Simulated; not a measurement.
# Phonon sideband, S = 7.4

A model of a colour centre with displaced harmonic modes; the modes are chosen for illustration and stand for no material. The left panel shows three vibrations and how strongly an electronic transition excites each, the right one the spectrum that follows at 150 K. The transition without any vibration lies at 5.445 eV (dashed).

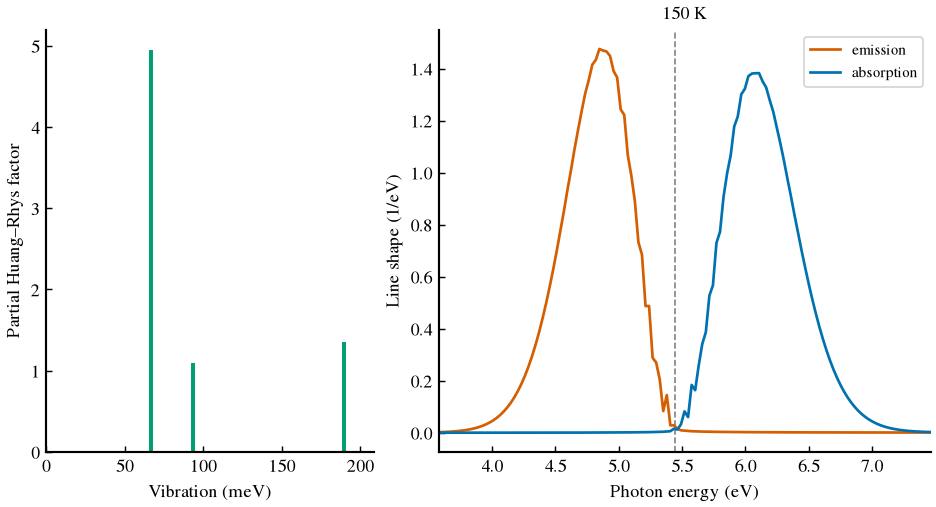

The Huang–Rhys factors add up to 7.39, the mean number of quanta that the transition leaves behind at low temperature. The mode at 67.0 meV carries the largest part of the relaxation energy, which is 0.69 eV in all. At absolute zero the zero-phonon line has a share exp(−7.39) = 0.00062 of the line shape, before the factor of the photon energy that emission and absorption add, so the spectrum is all sideband. Emission peaks at 4.848 eV and absorption at 6.108 eV, on either side of the zero-phonon line.

Unless a measurement is named, the values are calculated.

Measured cost: 0.51 s on 1 thread of Arm Neoverse N1, shared host (sum-sidebands (post-processing)).
